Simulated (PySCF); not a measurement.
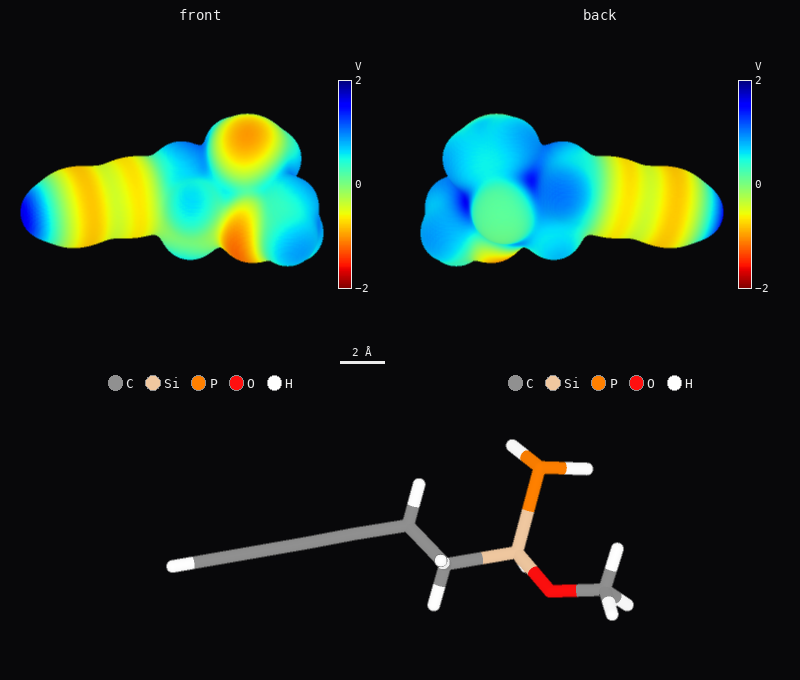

Figure 1: C₇H₁₁OPSi. The molecular electrostatic potential painted on the density surface at 0.002 e/bohr³, seen from the front and from behind; red is negative and blue positive. The bare structure is drawn below in the same view.

Geometry: GFN2-xTB.

All numbers below come from PySCF 2.14.0, PBE0/pcSseg-1, SCF density, gas phase, non-relativistic.

| atom | x (Å) | y (Å) | z (Å) |
| --- | --- | --- | --- |
| C | 6.1517 | 0.5665 | 0.0506 |
| C | 4.9967 | 0.2333 | -0.0209 |
| C | 3.6915 | -0.1388 | -0.0951 |
| C | 2.5379 | -0.4880 | -0.1577 |
| C | 1.1430 | -0.8548 | -0.2265 |
| C | 0.2372 | 0.3769 | -0.2095 |
| Si | -1.5915 | -0.1147 | -0.2903 |
| P | -2.0922 | -1.5354 | 1.3865 |
| O | -2.3732 | 1.2881 | -0.0577 |
| C | -3.7151 | 1.4609 | 0.2803 |
| H | 7.1575 | 0.8549 | 0.1110 |
| H | 0.9701 | -1.4314 | -1.1406 |
| H | 0.9025 | -1.4977 | 0.6283 |
| H | 0.4355 | 0.9541 | 0.6951 |
| H | 0.4872 | 1.0198 | -1.0528 |
| H | -1.9404 | -0.6786 | -1.6089 |
| H | -1.4734 | -2.6373 | 0.8286 |
| H | -3.3262 | -1.9037 | 0.8763 |
| H | -3.8516 | 2.4919 | 0.6060 |
| H | -4.3558 | 1.2660 | -0.5828 |
| H | -4.0003 | 0.7848 | 1.0916 |

Describe the electrostatic potential map.

The most negative region (about −1.1 V) lies over O9, the most positive (about +1.6 V) over H11. O9 is a likely acceptor of a hydrogen bond.

Cost: the PBE0/pcSseg-1 NMR shielding run behind this (21 atoms in its input) took 3.1 min on one thread of Intel Xeon at 2.5 GHz, with a peak memory of 1.1 GiB. The host was shared with other jobs, which can slow a run.
